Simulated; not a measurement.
# Be3B2Se: one candidate of a structure search, part 3 of 3

The task: take a trial cell of Be3B2Se to zero force and stress.

DFT PBE, scalar-relativistic, plane waves, PAW. The steps go on from the part before.

### 4 Full relaxation

The end of the coarse run is made exact in the group found at a tolerance of 0.06 Å and reduced to its primitive cell.

Contents of input.yaml:

```yaml
crystal:
  lattice:
    - [3.8712511436, 0.0, 0.0]
    - [-1.9356255718, 3.3526018348, 0.0]
    - [0.0, 0.0, 4.6523309764]
  atoms:
    - { symbol: Be, position: [0.3333333333, 0.6666666667, 0.5] }
    - { symbol: Be, position: [0.6666666667, 0.3333333333, 0.5] }
    - { symbol: Be, position: [0.0, 0.0, 0.0] }
    - { symbol: B, position: [0.3333333333, 0.6666666667, 0.0] }
    - { symbol: B, position: [0.6666666667, 0.3333333333, 0.0] }
    - { symbol: Se, position: [0.0, 0.0, 0.5] }
basis:
  ecutwfc: 420
kpoints:
  mp_grid: { grid: [12, 12, 8] }
hamiltonian:
  xc: pbe
scf:
  occupations: { method: gaussian, width: 0.1 }
output:
  forces: true
  stress: true
  eigenvalues: true
  write_density: true
  write_potential: true
  elf: true
  volumetric_format: npy
relax:
  adjacent_minimum: "off"
  f_tol: 0.01
  max_steps: 80
  cell: { stress_tol: 0.05 }
```

Started as:

```
dft run input.yaml --threads 1 --pin off --max-ram 2560MiB --backend cpu --events-out ev --progress --plain --runs-dir out
```

The log of the run:

```text
Warning: RAYON_NUM_THREADS=1 ignored (pool sized by the plan → 1); use --threads N
Engine: dft, x86_64-unknown-linux-gnu
Pseudopotentials: kind: paw
Pseudopotential: Be, paw, valence charge 2, recommended cutoff 420 eV (normal), Be.paw
Pseudopotential: B, paw, valence charge 3, recommended cutoff 420 eV (normal), B.paw
Pseudopotential: Se, paw, valence charge 16, recommended cutoff 420 eV (normal), Se.paw
Functional definition: PBE
  parameter kappa = 0.804
  parameter beta = 0.06672455060314922
  exchange = pbe_x(kappa = kappa, mu = beta*pi^2/3)
  correlation = pbe_c(beta = beta)
Crystal: 6 atoms, lattice volume = 60.382 Å³
Basis set: ecut = 420 eV, 1155 PW (Γ), exchange–correlation on 54×54×64 points (8 copies of the dense FFT grid, shifted against one another)
Bands: 20, of which v1, the nominal top of the filled ones, is band 14 counted from 1 (13 counted from 0)
Symmetry: 24 space group operations
Space group: P6/mmm (ITA 191), of the structure as read, at distance tolerance 3.9e-5 Å
k-points: 95 of 1152
Non-local potential: Be, projectors of the file, l = 0: 2, l = 1: 2, l = 2: 1
Non-local potential: B, projectors of the file, l = 0: 2, l = 1: 2, l = 2: 1
Non-local potential: Se, projectors of the file, l = 0: 2, l = 1: 2, l = 2: 3, l = 3: 1
PAW form: soft (Blöchl's): semilocal exchange-correlation on the pseudo side does not see the compensation charge
PAW one-centre angular grid: Be, 110 points (default); XC on 64 Gauss nodes
PAW one-centre angular grid: B, 110 points (default); XC on 64 Gauss nodes
PAW one-centre angular grid: Se, 590 points (default); XC on 64 Gauss nodes
Initial density: superposition of atomic densities (neutral atoms: chi_scale 0, normalization atom), corrected by the library's trained network
Initial wavefunctions: pseudopotential atomic-orbital guess
Functional: x = pbe(κ = 0.804, μ = 0.2195149727645171), c = pbe(β = 0.06672455060314922)
SCF iter   1: F=—  HF=-6053.368059 eV  |F-HF|=—  |Δ(HF+E_count)|=         —  Δρ=7.05e-3  dr2=6.63e-2  ethr=1.77e-3  ⟨swp⟩=5.8  Hψ=9820  notcnv=0  defer=1
preconditioner: auto → Kerker (q_TF=auto, 2.400 Å⁻¹)  [metal: Δε(μ)=0.028 eV  Ē_g=9.419 eV  σ=0.100 eV  W_gap=0.16  n_scr=20 (ndim 8)  ℏωp=20.3 eV  f_vac=0.000  D(μ)=1.63/eV (n_scr^D=8)]
SCF iter   2: F=—  HF=-6053.353627 eV  |F-HF|=—  |Δ(HF+E_count)|=   1.44e-2  Δρ=4.09e-3  dr2=2.12e-2  ethr=2.37e-4  ⟨swp⟩=1.0  Hψ=2660  notcnv=0  defer=3
SCF iter   3: F=—  HF=-6053.348247 eV  |F-HF|=—  |Δ(HF+E_count)|=   5.38e-3  Δρ=8.59e-4  dr2=5.63e-4  ethr=7.58e-5  ⟨swp⟩=2.0  Hψ=2471  notcnv=0  defer=3
SCF iter   4: F=—  HF=-6053.347989 eV  |F-HF|=—  |Δ(HF+E_count)|=   2.58e-4  Δρ=3.93e-4  dr2=9.36e-5  ethr=2.01e-6  ⟨swp⟩=2.0  Hψ=3098  notcnv=0  defer=3
SCF iter   5: F=—  HF=-6053.348017 eV  |F-HF|=—  |Δ(HF+E_count)|=   2.85e-5  Δρ=1.27e-4  dr2=1.65e-5  ethr=3.34e-7  ⟨swp⟩=2.8  Hψ=3097  notcnv=0  defer=28
SCF iter   6: F=—  HF=-6053.348013 eV  |F-HF|=—  |Δ(HF+E_count)|=   4.28e-6  Δρ=2.50e-5  dr2=4.91e-7  ethr=5.90e-8  ⟨swp⟩=2.2  Hψ=2307  notcnv=0  defer=30
SCF iter   7: F=-6053.348013 eV  HF=-6053.348013 eV  |F-HF|=1.66e-8  |Δ(HF+E_count)|=   9.51e-8  Δρ=3.81e-6  dr2=1.98e-8  ethr=3.57e-10  ⟨swp⟩=10.7  Hψ=11609  notcnv=0
SCF 1 converged in 7 iterations: F = -6053.348013 eV  dr2 = 1.98e-8
relax step   1: F+E_penalty+E_count = -6053.34801301 eV  Δ(F+E_penalty+E_count) = +0.000e0 eV  max|allowed force component| = 3.115e-16 eV/Å  Δτ_max = 0.0000 Å  P = -0.591 GPa  Ω = 60.382 Å³  (7 SCF iters, dr2 threshold 1.00e-7 eV, accepted)
Crystal: 6 atoms, lattice volume = 60.311 Å³
Initial density: handed on by an earlier stage of this run
Initial wavefunctions: those handed on with the density
iter 1 solved again at ethr=1.79e-6 eV; its pass at ethr=3.10e-3 eV (dr2=5.02e-4 eV) is discarded
SCF iter   1: F=—  HF=-6053.352176 eV  |F-HF|=—  |Δ(HF+E_count)|=         —  Δρ=9.09e-4  dr2=5.46e-4  ethr=1.79e-6  ⟨swp⟩=2.1  Hψ=10474  notcnv=0
preconditioner: auto → Kerker (q_TF=auto, 2.401 Å⁻¹)  [metal: Δε(μ)=0.021 eV  Ē_g=9.424 eV  σ=0.100 eV  W_gap=0.12  n_scr=20 (ndim 8)  ℏωp=20.3 eV  f_vac=0.000  D(μ)=1.81/eV (n_scr^D=20)]
SCF iter   2: F=—  HF=-6053.352145 eV  |F-HF|=—  |Δ(HF+E_count)|=   3.06e-5  Δρ=5.46e-4  dr2=1.91e-4  ethr=1.79e-6  ⟨swp⟩=1.0  Hψ=1900  notcnv=0
SCF iter   3: F=—  HF=-6053.352091 eV  |F-HF|=—  |Δ(HF+E_count)|=   5.43e-5  Δρ=6.09e-5  dr2=2.29e-6  ethr=6.82e-7  ⟨swp⟩=1.7  Hψ=2491  notcnv=0
SCF iter   4: F=-6053.352090 eV  HF=-6053.352090 eV  |F-HF|=3.53e-7  |Δ(HF+E_count)|=   5.70e-7  Δρ=1.70e-5  dr2=1.61e-7  ethr=2.14e-9  ⟨swp⟩=8.9  Hψ=14943  notcnv=0
SCF 2 converged in 4 iterations: F = -6053.352090 eV  dr2 = 1.61e-7
relax step   2: F+E_penalty+E_count = -6053.35208992 eV  Δ(F+E_penalty+E_count) = -4.077e-3 eV  max|allowed force component| = 2.220e-16 eV/Å  Δτ_max = 0.0000 Å  P = -0.470 GPa  Ω = 60.311 Å³  energy of the carried Pulay correction = +5.134e-5 eV  (4 SCF iters, dr2 threshold 6.00e-7 eV, accepted)
Crystal: 6 atoms, lattice volume = 59.883 Å³
Basis set: ecut = 420 eV, 1143 PW (Γ), exchange–correlation on 54×54×64 points (8 copies of the dense FFT grid, shifted against one another)
iter 1 solved again at ethr=1.47e-5 eV; its pass at ethr=3.10e-3 eV (dr2=4.11e-3 eV) is discarded
SCF iter   1: F=—  HF=-6053.359214 eV  |F-HF|=—  |Δ(HF+E_count)|=         —  Δρ=2.55e-3  dr2=4.09e-3  ethr=1.47e-5  ⟨swp⟩=1.1  Hψ=11159  notcnv=0
preconditioner: auto → Kerker (q_TF=auto, 2.404 Å⁻¹)  [metal: Δε(μ)=0.007 eV  Ē_g=9.501 eV  σ=0.100 eV  W_gap=0.04  n_scr=20 (ndim 8)  ℏωp=20.4 eV  f_vac=0.000  D(μ)=2.14/eV (n_scr^D=20)]
SCF iter   2: F=—  HF=-6053.358407 eV  |F-HF|=—  |Δ(HF+E_count)|=   8.07e-4  Δρ=1.56e-3  dr2=1.55e-3  ethr=1.46e-5  ⟨swp⟩=1.0  Hψ=1900  notcnv=0
SCF iter   3: F=—  HF=-6053.357923 eV  |F-HF|=—  |Δ(HF+E_count)|=   4.83e-4  Δρ=1.47e-4  dr2=1.14e-5  ethr=5.54e-6  ⟨swp⟩=2.2  Hψ=2758  notcnv=0
SCF iter   4: F=—  HF=-6053.358038 eV  |F-HF|=—  |Δ(HF+E_count)|=   1.15e-4  Δρ=3.30e-5  dr2=5.18e-7  ethr=2.14e-9  ⟨swp⟩=6.7  Hψ=12620  notcnv=0
SCF iter   5: F=-6053.358038 eV  HF=-6053.358038 eV  |F-HF|=2.52e-8  |Δ(HF+E_count)|=   5.23e-7  Δρ=1.39e-5  dr2=7.09e-8  ethr=1.85e-9  ⟨swp⟩=9.0  Hψ=14839  notcnv=0
SCF 3 converged in 5 iterations: F = -6053.358038 eV  dr2 = 7.09e-8
relax step   3: F+E_penalty+E_count = -6053.35803787 eV  Δ(F+E_penalty+E_count) = -5.948e-3 eV  max|allowed force component| = 2.991e-16 eV/Å  Δτ_max = 0.0000 Å  P = +0.461 GPa  Ω = 59.883 Å³  energy of the carried Pulay correction = +3.302e-4 eV  (5 SCF iters, dr2 threshold 6.00e-7 eV, accepted)
[... 10 lines left out ...]
relax step   4: F+E_penalty+E_count = -6053.35813549 eV  Δ(F+E_penalty+E_count) = -9.763e-5 eV  max|allowed force component| = 2.961e-16 eV/Å  Δτ_max = 0.0000 Å  P = -0.976 GPa  Ω = 60.735 Å³  energy of the carried Pulay correction = -1.393e-4 eV  (5 SCF iters, dr2 threshold 6.00e-7 eV, accepted)
[... 8 lines left out ...]
relax step   5: F+E_penalty+E_count = -6053.35995828 eV  Δ(F+E_penalty+E_count) = -1.823e-3 eV  max|allowed force component| = 3.423e-16 eV/Å  Δτ_max = 0.0000 Å  P = -0.149 GPa  Ω = 60.297 Å³  energy of the carried Pulay correction = +1.172e-4 eV  (4 SCF iters, dr2 threshold 6.00e-7 eV, accepted)
[... 9 lines left out ...]
relax step   6: F+E_penalty+E_count = -6053.36009158 eV  Δ(F+E_penalty+E_count) = -1.333e-4 eV  max|allowed force component| = 4.564e-16 eV/Å  Δτ_max = 0.0000 Å  P = +0.007 GPa  Ω = 60.234 Å³  energy of the carried Pulay correction = +1.588e-4 eV  (4 SCF iters, dr2 threshold 9.40e-8 eV, accepted)
[... 10 lines left out ...]
relax step   7: F+E_penalty+E_count = -6053.36009614 eV  Δ(F+E_penalty+E_count) = -4.565e-6 eV  max|allowed force component| = 2.560e-16 eV/Å  Δτ_max = 0.0000 Å  P = +0.009 GPa  Ω = 60.241 Å³  energy of the carried Pulay correction = +1.566e-4 eV  (6 SCF iters, accepted)
Basis set: ecut = 420 eV, 1193 PW (Γ), exchange–correlation on 54×54×72 points (8 copies of the dense FFT grid, shifted against one another)
Initial wavefunctions: pseudopotential atomic-orbital guess (no wavefunctions were taken with the density)
iter 1 solved again at ethr=2.55e-6 eV; its pass at ethr=3.10e-3 eV (dr2=7.14e-4 eV) is discarded
SCF iter   1: F=—  HF=-6053.359952 eV  |F-HF|=—  |Δ(HF+E_count)|=         —  Δρ=3.56e-4  dr2=1.80e-6  ethr=2.55e-6  ⟨swp⟩=2.4  Hψ=13510  notcnv=0
eigensolver tolerance schedule: the retry pair's looser diagonalisation over-reported the residual by 394.83 of it (diagonalisation noise at 0.48 of the residual, at the tolerance the schedule requests for it); recorded, not acted on — ethr = c·dr2/N_el stays at c = 1.0e-1
SCF iter   2: F=—  HF=-6053.360159 eV  |F-HF|=—  |Δ(HF+E_count)|=   2.07e-4  Δρ=1.81e-4  dr2=4.73e-7  ethr=6.44e-9  ⟨swp⟩=1.7  Hψ=2305  notcnv=0
SCF iter   3: F=—  HF=-6053.360224 eV  |F-HF|=—  |Δ(HF+E_count)|=   6.44e-5  Δρ=2.14e-6  dr2=9.54e-10  ethr=1.69e-9  ⟨swp⟩=2.4  Hψ=2543  notcnv=0
SCF iter   4: F=—  HF=-6053.360224 eV  |F-HF|=—  |Δ(HF+E_count)|=  9.42e-10  Δρ=8.38e-7  dr2=1.25e-10  ethr=1.00e-12  ⟨swp⟩=5.9  Hψ=8049  notcnv=0
SCF iter   5: F=-6053.360224 eV  HF=-6053.360224 eV  |F-HF|=1.82e-11  |Δ(HF+E_count)|=  1.87e-10  Δρ=2.87e-7  dr2=1.49e-11  ethr=1.00e-12  ⟨swp⟩=5.0  Hψ=7269  notcnv=0
SCF 8 converged in 5 iterations: F = -6053.360224 eV  dr2 = 1.49e-11
relax step   8: F+E_penalty+E_count = -6053.36022387 eV  Δ(F+E_penalty+E_count) = -1.277e-4 eV  max|allowed force component| = 2.745e-16 eV/Å  Δτ_max = 0.0000 Å  P = +0.010 GPa  Ω = 60.241 Å³  stress off target by 4.55e-2 GPa  SCF on the basis re-selected at this cell (its energy is not comparable with the rows above)  (5 SCF iters)
basis re-selected at this cell: Δ(F+E_penalty+E_count) = -1.277e-4 eV, ΔP = +0.001 GPa vs the last step (what re-selecting the basis moved, of the pressure what is left beyond the Pulay correction that the steps carried, after the strain that the cell walked since its last selection, with what the two solves' SCF thresholds leave and, on support functions, any second-order correction that the steps lacked; it is no measure of the basis error at this ecutwfc). The dense FFT grid was sized anew with the basis: this SCF ran on 27×27×36 points, the steps before it on 27×27×32, so part of this shift can come from that change (see relax.cell in the input reference). This SCF's stress stands 4.55e-2 GPa from its target on what of the cell is left free (relax.cell.stress_tol is 5.00e-2 GPa) and its largest allowed force component is 2.74e-16 eV/Å (relax.f_tol is 1.00e-2 eV/Å): within both
SCF converged after 5 iterations
Free energy (F): -6053.360224 eV
Harris-Foulkes:  -6053.360224 eV  (|F-HF|=1.82e-11)
Internal energy: -6053.348990 eV  (E = F + TS)
E sigma→0 (E₀):  -6053.354607 eV
Entropy (-TS):   -0.011233 eV (-1.872 meV/atom)
Fermi energy:    9.764116 eV
--- Per-component energies (eV) ---
  E_band       = -327.921867
  E_kinetic    = 266.242386
  E_local      = -2716.806538  (includes V_loc(G=0)·N_el)
  E_nonlocal   = -556.956066
  E_hartree    = 1351.675979
  E_xc         = -224.267985
  E_vxc        = -232.623941  (∫ρ·V_xc dr)
  E_paw        = -2247.201423  (= ΣΔE_a)
  E_vpaw       = 208.870980  (= ΣTr[D̂ρ^β])
  E_aug_tail   = -0.000615  (compensation charges beyond the density's cutoff)
  E_ewald      = -1926.034727
  E_smearing   = -0.011233  (= −TS)
  E_closure    = -0.000000  (closes the sum)
  Σ components = -6053.360224   (vs F -6053.360224, Δ=0.00e0)
--- Forces (eV/Å), atoms counted from 1 ---
  atom   1  Be    -0.00000000    -0.00000000    -0.00000000
  atom   2  Be     0.00000000     0.00000000     0.00000000
  atom   3  Be     0.00000000     0.00000000     0.00000000
  atom   4  B     -0.00000000    -0.00000000    -0.00000000
  atom   5  B      0.00000000     0.00000000     0.00000000
  atom   6  Se     0.00000000     0.00000000     0.00000000
  max |Σ_I F_I| component: 9.25e-17 eV/Å
--- Stress (GPa, compression-positive) ---
       -0.008024      -0.000000      -0.000000
       -0.000000      -0.008024       0.000000
       -0.000000       0.000000       0.045454
  P = ⅓ Tr σ = 0.0098 GPa (0.098 kbar)
--- Band table (eV; the first three rows and the last of 95) ---
  k-point 0: bands = ["-39.3360", "-39.3360", "-39.2291", "-39.2291", "-39.2095", "-6.6022", "0.0908", "2.0678", "4.9003", "4.9003", "7.4776", "7.4776", "9.5465", "10.2711", "10.4082", "10.4082", "10.4247", "10.5315", "10.5315", "12.4260"]
  k-point 1: bands = ["-39.3360", "-39.3360", "-39.2291", "-39.2291", "-39.2095", "-6.5769", "-0.3464", "2.6975", "4.9302", "4.9302", "7.5536", "7.5536", "9.3710", "10.2376", "10.2376", "10.2624", "10.3859", "10.3859", "10.4908", "12.4344"]
  k-point 2: bands = ["-39.3360", "-39.3360", "-39.2291", "-39.2291", "-39.2095", "-6.5131", "-1.0117", "3.9390", "5.0056", "5.0056", "7.7768", "7.7768", "8.8710", "9.8022", "9.8022", "10.0564", "10.0564", "10.2418", "10.6204", "12.4539"]
  k-point 94: bands = ["-39.3352", "-39.3352", "-39.2293", "-39.2293", "-39.2092", "-5.4924", "1.3389", "1.3389", "1.8274", "1.8274", "2.5125", "8.7580", "10.5046", "10.5046", "11.8417", "12.5011", "12.5011", "13.4442", "14.7311", "14.7311"]
--- Relaxed structure (7 steps of the walk, 7 accepted, 1 SCFs on fresh bases) ---
  F+E_penalty+E_count = -6053.36022387 eV   max|allowed force component| = 2.745e-16 eV/Å   (the final SCF, on the basis selected at the relaxed cell)
  cell:  # Å, volume = 60.2407 Å³
    - [3.8056538554306387, 7.601812976898029e-33, 6.334844147415024e-35]
    - [-1.9028269277153194, 3.295792916813124, 7.804849847645733e-35]
    - [7.612988815347683e-35, 1.5225977630695472e-34, 4.802871571183394]
  atoms:
    - { symbol: Be, position: [0.33333333333333326, 0.6666666666666665, 0.49999999999999994] }
    - { symbol: Be, position: [0.6666666666666665, 0.33333333333333326, 0.49999999999999994] }
    - { symbol: Be, position: [2.364386900889115e-34, -2.636923160254082e-34, 2.0590230357872116e-84] }
    - { symbol: B, position: [0.33333333333333326, 0.6666666666666665, -5.345529420184391e-51] }
    - { symbol: B, position: [0.6666666666666665, 0.33333333333333326, -2.6727647100921956e-51] }
    - { symbol: Se, position: [-3.978912915537227e-35, -1.9427860499905265e-34, 0.49999999999999994] }
```

Run time: 45 s. Hardware: 1 thread of AMD EPYC 7B13 (Zen 3), shared host; peak memory 0.45 GiB.

The steps of the relaxation:

| step | E - E(step 1) (eV/cell) | largest force component (eV/Å) | pressure (GPa) | volume (Å³) |
| --- | --- | --- | --- | --- |
| 1 | 0.0000 | 0.0000 | -0.59 | 60.38 |
| 2 | -0.0041 | 0.0000 | -0.47 | 60.31 |
| 3 | -0.0100 | 0.0000 | 0.46 | 59.88 |
| 4 | -0.0101 | 0.0000 | -0.98 | 60.73 |
| 5 | -0.0119 | 0.0000 | -0.15 | 60.30 |
| 6 | -0.0121 | 0.0000 | 0.01 | 60.23 |
| 7 | -0.0121 | 0.0000 | 0.01 | 60.24 |
| 8 | -0.0122 | 0.0000 | 0.01 | 60.24 |

Step 1 is the start. Step 8 repeats the geometry before it on a plane-wave basis chosen anew for that cell, so its energy need not be comparable with the rows above.

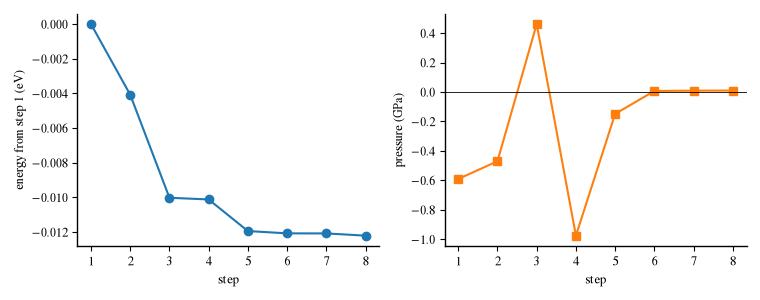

Energy and pressure along the relaxation.

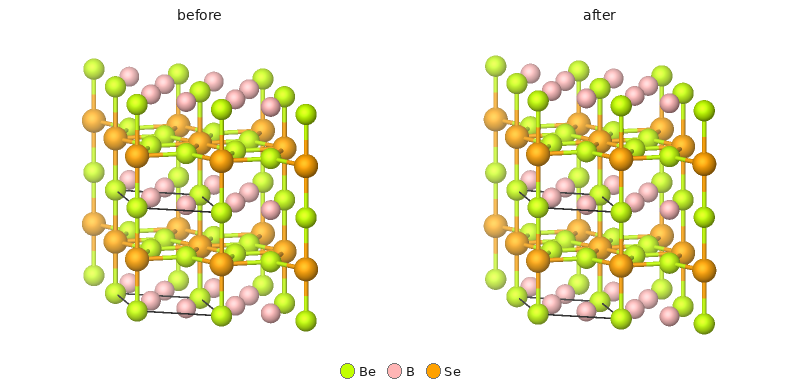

Before and after, at one scale.

|  | before | after | change |
| --- | --- | --- | --- |
| a (Å) | 3.871 | 3.806 | -1.7 % |
| b (Å) | 3.871 | 3.806 | -1.7 % |
| c (Å) | 4.652 | 4.803 | +3.2 % |
| volume (Å³/atom) | 10.06 | 10.04 | -0.2 % |
| shortest distance (Å) | 2.235 | 2.197 | -1.7 % |
| space group (0.01 Å) | P6/mmm | P6/mmm | same |

Forces and stress were held to the start's 24 operations: a distortion of lower symmetry was not tested.

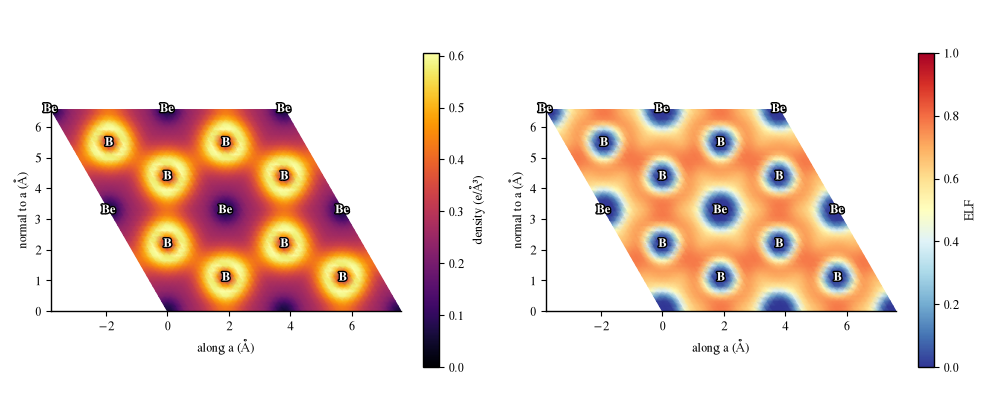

Density (left) and ELF (right) in a lattice plane of the grid's cell (edges 3.81 and 3.81 Å, at 0.000 of the third edge), which holds Be and B. Only atoms in the plane are labelled. Both are smooth fields of the valence electrons: close to the nuclei they are not physical.

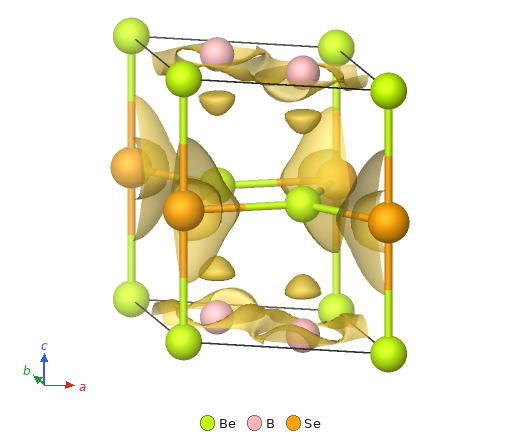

Surface of ELF = 0.72, drawn in one cell.

Maxima of ELF outside the ion cores: 0.85 on the Se–Be line, 0.9 Å from Se; 0.78 on the B–B line, 0.9 Å from B; 0.76 on the B–Be line, 1.0 Å from B.

### 5 Summary of results

The summary covers parts 1 to 3. Changes of volume or cell count from the first structure of part 1.

| quantity | value |
| --- | --- |
| symmetry at the end (tolerance 0.05 Å) | space group P6/mmm (No. 191) |
| conventional cell | a = 3.806 Å, b = 3.806 Å, c = 4.803 Å, α = 90.00°, β = 90.00°, γ = 120.00° |
| volume | 10.04 Å³/atom |
| energy over the elements | +0.97 eV/atom |
| gap on the mesh | none (metal) |

In words: The space group P6/mmm (No. 191) is kept, and the volume per atom shrinks by 22.8 % from the first guess. The formation energy is positive, so the separate elements lie lower. No finished test with a distortion of lower symmetry is shown, so the end may be a saddle point. Spin polarisation is off in the runs that give these values; a magnetic solution could lie lower.
